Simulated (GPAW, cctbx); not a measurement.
# KCl: does the functional change the density? PBE, LDA, RPBE and r²SCAN

KCl, cubic, space group Pm3̄m (No. 221), a = 3.819 Å. The same cell was run with PBE, LDA, RPBE and r²SCAN in GPAW, and the bars show how far three structure factors of the conventional cell lie from those by PBE. The geometry is the one relaxed with PBE. Core electrons are frozen as in free atoms, for r²SCAN as in those by PBE.

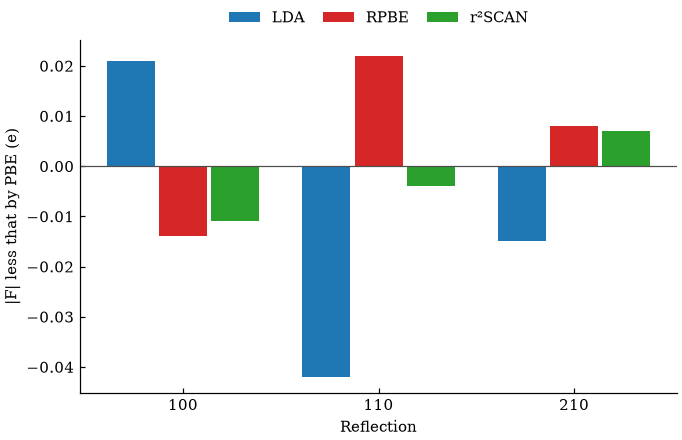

| functional | F(100) (e) | F(110) (e) | F(210) (e) |
| --- | --- | --- | --- |
| PBE | 1.339 | 26.758 | 1.487 |
| LDA | 1.360 | 26.716 | 1.472 |
| RPBE | 1.325 | 26.780 | 1.495 |
| r²SCAN | 1.328 | 26.754 | 1.494 |

The largest difference is −0.042 e, by LDA on 110. For comparison, bonding itself changes |F| of 110 by 0.117 e with PBE, so the functional matters on that scale. This is not the usual form of KCl, which has the space group Fm3̄m.

Unless a measurement is named, the values are calculated.

Run times and hardware (KCl), on shared hosts:

| program | run | level | atoms | k-mesh | cutoff | hardware | runs | wall time |
| --- | --- | --- | --- | --- | --- | --- | --- | --- |
| GPAW | SCF and density | PBE | 2 | 5×5×5 | 450 eV | 4 MPI ranks of Arm Neoverse N1 | 1 | 6.5 s |
| cctbx | structure factors | – | – | – | – | 1 thread of Arm Neoverse N1 | 4 | 0.44 to 0.48 s each |
| GPAW | SCF and density | LDA | 2 | 5×5×5 | 450 eV | 4 MPI ranks of Arm Neoverse N1 | 1 | 6.6 s |
| GPAW | SCF and density | RPBE | 2 | 5×5×5 | 450 eV | 4 MPI ranks of Arm Neoverse N1 | 1 | 6.8 s |
| GPAW | SCF and density | r2SCAN | 2 | 5×5×5 | 450 eV | 4 MPI ranks of Arm Neoverse N1 | 1 | 22 s |

Each time is that of one step. Some steps read the files of earlier runs, which need not all be listed here.
